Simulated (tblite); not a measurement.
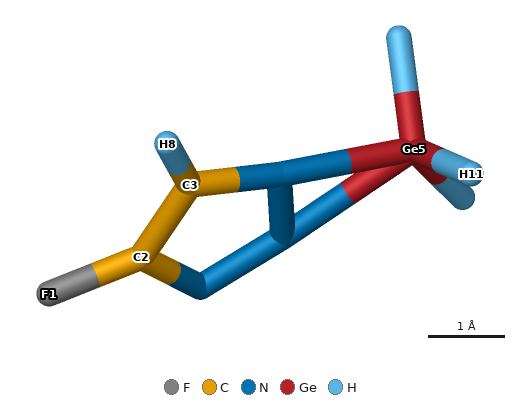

**Figure 1.** The starting structure (stick view, seen at a tilt; atoms are numbered from 1 in the order of the input). Sticks mark near contacts.

## C2H4FGeN3: saddle-point search

System: C2H4FGeN3.
Method: GFN2-xTB saddle search (eigenvector following) and harmonic vibrations, gas phase (tblite 0.8.0).

Input:
```
{"job": {"xc": "GFN2-xTB", "basis": "xTB", "kind": "saddle"}, "charge": 0, "multiplicity": 1}
F     -3.013204    -0.403768     1.350582
C     -1.786913    -0.258303     0.874062
C     -1.419313     0.117400    -0.415887
N     -0.090893     0.118855    -0.386455
Ge     1.871290     0.155957    -0.525925
N      0.307683    -0.234742     0.843904
N     -0.702965    -0.465417     1.614561
H     -1.995700     0.361811    -1.282390
H      2.889692    -0.148025     0.548120
H      1.969538    -0.831865    -1.653137
H      1.970786     1.588096    -0.967437
```

The first line tells a small driver script what to run in tblite; the rest is the geometry in Å.

Machine: 1 CPU thread, shared host.

Launched with:
```bash
OMP_NUM_THREADS=1 python <driver script> task.json out
```

What the program printed:
```
step      E/eV     max force
  0    -590.64533   0.0537
  1    -590.64639   0.0086
  2    -590.64640   0.0014
  3    -590.63464   0.4866
  4    -590.67934   0.1106
  5    -590.69498   0.2140
  6    -590.68616   0.0535
  7    -590.69639   0.0640
  8    -590.70482   0.0666
  9    -590.71307   0.0473
 10    -590.72226   0.1031
 11    -590.71709   0.0345
 12    -590.72200   0.0384
 13    -590.72641   0.0481
 14    -590.72964   0.0271
 15    -590.73195   0.0632
 16    -590.73091   0.0142
 17    -590.73204   0.0218
 18    -590.73237   0.0188
 19    -590.73238   0.0000
lowest wavenumbers (cm-1): -209.5 70.5 185.1 256.8 339.4 387.5
```

Trajectory as extended XYZ (Å, eV, eV/Å), 10 of the 12 frames kept, from step=0 to step=19:
```
11
Properties=species:S:1:pos:R:3:forces:R:3 step=0 energy=-590.64533
F    -3.0132   -0.4038    1.3506   -0.0360  -0.0030   0.0070
C    -1.7869   -0.2583    0.8741    0.0410   0.0060  -0.0210
C    -1.4193    0.1174   -0.4159   -0.0180  -0.0130   0.0290
N    -0.0909    0.1189   -0.3865    0.0280  -0.0060   0.0090
Ge    1.8713    0.1560   -0.5259    0.0010   0.0150  -0.0480
N     0.3077   -0.2347    0.8439   -0.0010  -0.0020   0.0120
N    -0.7030   -0.4654    1.6146   -0.0340  -0.0010   0.0120
H    -1.9957    0.3618   -1.2824   -0.0170   0.0010   0.0140
H     2.8897   -0.1480    0.5481   -0.0490   0.0010  -0.0090
H     1.9695   -0.8319   -1.6531    0.0410  -0.0300  -0.0110
H     1.9708    1.5881   -0.9674    0.0420   0.0330   0.0060
11
Properties=species:S:1:pos:R:3:forces:R:3 step=1 energy=-590.64639
F    -3.0094   -0.3926    1.3642    0.0030   0.0000  -0.0020
C    -1.7855   -0.2540    0.8770    0.0020   0.0010  -0.0010
C    -1.4289    0.1125   -0.4182    0.0010   0.0000   0.0000
N    -0.0996    0.1087   -0.4033   -0.0070   0.0000   0.0050
Ge    1.8730    0.1566   -0.5273    0.0030   0.0000  -0.0020
N     0.3080   -0.2386    0.8259   -0.0050   0.0000   0.0010
N    -0.6962   -0.4603    1.6090    0.0020   0.0010  -0.0050
H    -2.0182    0.3551   -1.2766    0.0020  -0.0010   0.0030
H     2.8788   -0.1521    0.5553   -0.0010   0.0000  -0.0010
H     1.9963   -0.8308   -1.6551   -0.0010   0.0010   0.0010
H     1.9817    1.5954   -0.9509    0.0000  -0.0010   0.0000
11
Properties=species:S:1:pos:R:3:forces:R:3 step=3 energy=-590.63464
F    -3.0095   -0.3905    1.3646   -0.0010   0.0220   0.0080
C    -1.7856   -0.2489    0.8784    0.0150   0.0080  -0.0060
C    -1.4290    0.1432   -0.4093    0.0170   0.0210   0.0250
N    -0.0997    0.1085   -0.4030    0.0520  -0.0220   0.0290
Ge    1.8732    0.1637   -0.5254    0.2210   0.0320  -0.1710
N     0.3081   -0.2793    0.8145   -0.0640  -0.0410  -0.0140
N    -0.6962   -0.4932    1.5997    0.0140  -0.0310  -0.0400
H    -2.0184    0.4159   -1.2591    0.0120   0.0000   0.0160
H     2.8788    0.1796    0.6501   -0.2780   0.0260  -0.3340
H     2.0200   -1.0859   -1.4099   -0.0040   0.3900   0.2910
H     1.9584    1.5087   -1.2944    0.0160  -0.4040   0.1950
11
Properties=species:S:1:pos:R:3:forces:R:3 step=6 energy=-590.68616
F    -2.9871   -0.3271    1.4028    0.0210   0.0190   0.0060
C    -1.7726   -0.2377    0.8814    0.0180   0.0000   0.0060
C    -1.4347    0.1706   -0.4060    0.0250   0.0050   0.0090
N    -0.1114    0.0491   -0.4518   -0.0200  -0.0180  -0.0110
Ge    1.8696    0.1726   -0.5102   -0.0090   0.0030   0.0050
N     0.3103   -0.3980    0.7406   -0.0330  -0.0380  -0.0180
N    -0.6761   -0.5667    1.5579    0.0000  -0.0220  -0.0280
H    -2.0355    0.4894   -1.2310    0.0050   0.0290   0.0170
H     2.8225    0.2831    0.6553   -0.0170   0.0400   0.0150
H     2.0767   -1.0662   -1.3192    0.0210  -0.0140   0.0200
H     1.9384    1.4528   -1.3134   -0.0090  -0.0030  -0.0220
11
Properties=species:S:1:pos:R:3:forces:R:3 step=8 energy=-590.70482
F    -2.9669   -0.3135    1.4235   -0.0080   0.0190   0.0220
C    -1.7616   -0.2417    0.8808    0.0320  -0.0020   0.0100
C    -1.4371    0.2010   -0.3989    0.0020   0.0020   0.0180
N    -0.1215    0.0321   -0.4810    0.0330  -0.0340   0.0020
Ge    1.8652    0.1751   -0.5004    0.0150   0.0020  -0.0050
N     0.3091   -0.4709    0.6879   -0.0220  -0.0180  -0.0590
N    -0.6627   -0.6307    1.5223   -0.0500  -0.0020  -0.0440
H    -2.0450    0.5714   -1.1982    0.0270   0.0100   0.0460
H     2.7827    0.3778    0.6844   -0.0460   0.0300  -0.0130
H     2.1083   -1.0963   -1.2452    0.0260   0.0140   0.0230
H     1.9294    1.4178   -1.3688   -0.0070  -0.0210   0.0000
11
Properties=species:S:1:pos:R:3:forces:R:3 step=10 energy=-590.72226
F    -2.9336   -0.2683    1.4669    0.0560   0.0230  -0.0040
C    -1.7444   -0.2361    0.8835    0.0530  -0.0140   0.0220
C    -1.4417    0.2265   -0.3943    0.0770  -0.0230  -0.0050
N    -0.1402   -0.0123   -0.5361   -0.0600  -0.0010   0.0000
Ge    1.8599    0.1724   -0.4855    0.0130  -0.0100   0.0010
N     0.3047   -0.5676    0.6054   -0.1030   0.0040  -0.0020
N    -0.6432   -0.6961    1.4734   -0.0360   0.0110  -0.0460
H    -2.0593    0.6575   -1.1552    0.0410  -0.0130   0.0360
H     2.7109    0.4818    0.7264   -0.0490   0.0000  -0.0220
H     2.1773   -1.1139   -1.1708    0.0180   0.0280   0.0110
H     1.9097    1.3782   -1.4074   -0.0110  -0.0040   0.0090
11
Properties=species:S:1:pos:R:3:forces:R:3 step=12 energy=-590.72200
F    -2.9327   -0.2757    1.4664    0.0250   0.0250   0.0050
C    -1.7444   -0.2380    0.8831    0.0190   0.0000   0.0080
C    -1.4432    0.2271   -0.3942    0.0260  -0.0080  -0.0030
N    -0.1420   -0.0047   -0.5360   -0.0220  -0.0150  -0.0060
Ge    1.8609    0.1706   -0.4847    0.0030  -0.0030   0.0010
N     0.3041   -0.5589    0.6047   -0.0340  -0.0160  -0.0080
N    -0.6427   -0.6936    1.4725   -0.0100  -0.0010  -0.0180
H    -2.0614    0.6572   -1.1537    0.0150  -0.0010   0.0130
H     2.7109    0.4790    0.7255   -0.0270   0.0060  -0.0020
H     2.1770   -1.1154   -1.1694    0.0160   0.0140   0.0040
H     1.9135    1.3745   -1.4080   -0.0120   0.0010   0.0070
11
Properties=species:S:1:pos:R:3:forces:R:3 step=15 energy=-590.73195
F    -2.8809   -0.1475    1.5175    0.0580   0.0030  -0.0250
C    -1.7156   -0.2071    0.8899    0.0070  -0.0040   0.0030
C    -1.4275    0.2157   -0.4050    0.0350  -0.0150   0.0010
N    -0.1520   -0.1105   -0.5926   -0.0530   0.0130   0.0150
Ge    1.8375    0.1705   -0.4758    0.0020  -0.0090  -0.0030
N     0.2963   -0.6779    0.5460   -0.0520   0.0070   0.0280
N    -0.6268   -0.7277    1.4482    0.0140   0.0000  -0.0270
H    -2.0413    0.6777   -1.1490    0.0060  -0.0020   0.0010
H     2.6166    0.5186    0.7693   -0.0100  -0.0030  -0.0030
H     2.2511   -1.0823   -1.1661   -0.0010   0.0140   0.0070
H     1.8425    1.3926   -1.3763   -0.0060  -0.0040   0.0030
11
Properties=species:S:1:pos:R:3:forces:R:3 step=17 energy=-590.73204
F    -2.8804   -0.1501    1.5161    0.0200   0.0050  -0.0070
C    -1.7154   -0.2079    0.8895    0.0030   0.0000   0.0010
C    -1.4275    0.2160   -0.4048    0.0110  -0.0050   0.0000
N    -0.1520   -0.1077   -0.5913   -0.0160   0.0010   0.0030
Ge    1.8374    0.1702   -0.4759    0.0000  -0.0030  -0.0010
N     0.2962   -0.6751    0.5473   -0.0160  -0.0010   0.0070
N    -0.6268   -0.7272    1.4484    0.0040  -0.0010  -0.0080
H    -2.0413    0.6774   -1.1491    0.0030   0.0000   0.0000
H     2.6172    0.5174    0.7686   -0.0060   0.0000   0.0000
H     2.2495   -1.0827   -1.1657    0.0020   0.0050   0.0020
H     1.8430    1.3915   -1.3769   -0.0040  -0.0010   0.0020
11
Properties=species:S:1:pos:R:3:forces:R:3 step=19 energy=-590.73238
F    -2.8669   -0.1237    1.5252    0.0000   0.0000   0.0000
C    -1.7083   -0.2018    0.8902    0.0000   0.0000   0.0000
C    -1.4234    0.2133   -0.4074    0.0000   0.0000   0.0000
N    -0.1539   -0.1280   -0.6016    0.0000   0.0000   0.0000
Ge    1.8313    0.1700   -0.4742    0.0000   0.0000   0.0000
N     0.2945   -0.6976    0.5370    0.0000   0.0000   0.0000
N    -0.6231   -0.7335    1.4439    0.0000   0.0000   0.0000
H    -2.0356    0.6802   -1.1494    0.0000   0.0000   0.0000
H     2.5962    0.5229    0.7775    0.0000   0.0000   0.0000
H     2.2627   -1.0747   -1.1655    0.0000   0.0000   0.0000
H     1.8263    1.3950   -1.3696    0.0000   0.0000   0.0000
```

Key numbers:

| quantity | value |
| --- | --- |
| outcome | converged |
| total energy | −590.7324 eV |
| point group | C1 |
| wall time | 3.7 s |
| peak memory | 0.17 GiB |

Hardware: one thread of Arm Neoverse V1. The machine was shared with other jobs.
